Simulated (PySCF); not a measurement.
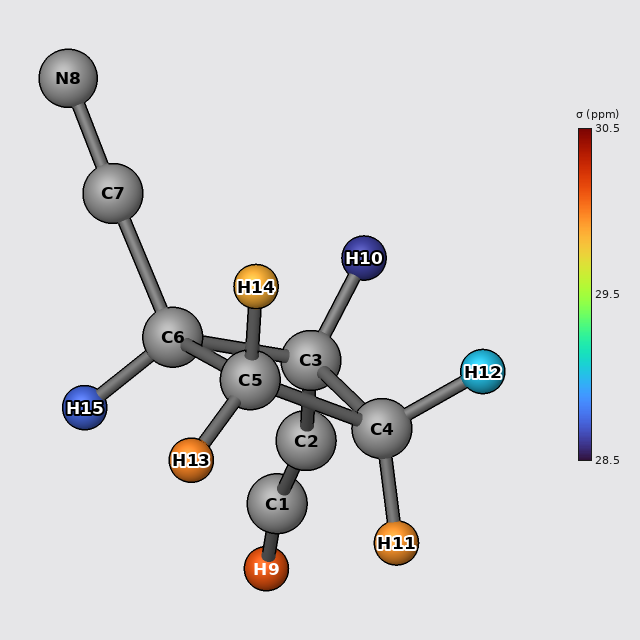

Atoms are coloured by their isotropic NMR shieldings (H only, the others grey). Geometry: a frame of a GFN2-xTB molecular-dynamics simulation, not a minimum. Properties computed with GIAO PBE0/pcSseg-1 NMR shielding, non-relativistic, gas phase (PySCF 2.14.0).

### Which H atom is the most shielded (lowest chemical shift)?

H9 (30.12 ppm).

### Which H atom is the least shielded (highest chemical shift)?

H10 (28.64 ppm).

### How wide is the range of H shifts?

1.48 ppm.

Give the isotropic NMR shieldings of the H atoms atom by atom.

| atom | σ (ppm) |
| --- | --- |
| H9 | 30.12 |
| H10 | 28.64 |
| H11 | 29.94 |
| H12 | 29.02 |
| H13 | 29.98 |
| H14 | 29.86 |
| H15 | 28.75 |

Time and hardware: the PBE0/pcSseg-1 NMR shielding run behind this (15 atoms in its input) took 56 s on one thread (processor not recorded).
